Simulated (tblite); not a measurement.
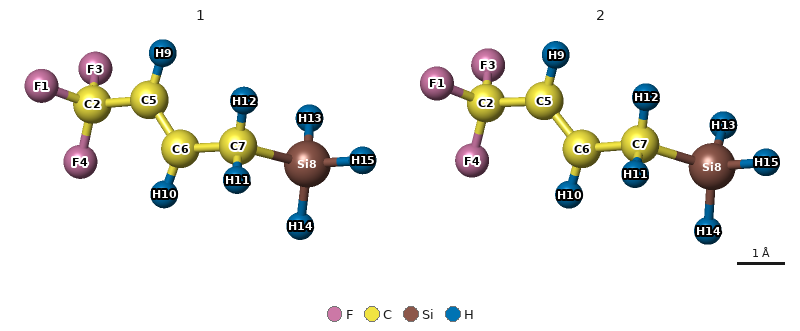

Two geometries of C$_{4}$H$_{7}$F$_{3}$Si, drawn at one scale. One is the start of a relaxation, the other its converged end. Style: ball-and-stick. Shown from a free direction.

The calculation used GFN2-xTB geometry optimisation, gas phase (tblite 0.8.0). 

> Which one is relaxed?

Structure 1 is the relaxed one. Over 72 geometry steps the energy falls by 0.135 eV. The atom that moves furthest after the best rigid fit is H13 (0.34 Å). Largest moves by element: H 0.34 Å, F 0.18 Å, C 0.17 Å, Si 0.15 Å. Near-neighbour distances that change, for instance: C7–Si8 1.866 → 1.922 Å, Si8–H15 1.491 → 1.463 Å, C6–C7 1.500 → 1.472 Å, F1–C2 1.373 → 1.350 Å. Bond angles that change, for instance: C6–C7–Si8 115.4° → 110.3°, C7–Si8–H15 110.2° → 106.9°, H13–Si8–H15 108.2° → 111.2°. The run took 0.74 s on 1 thread of Arm Neoverse N1 (shared host).
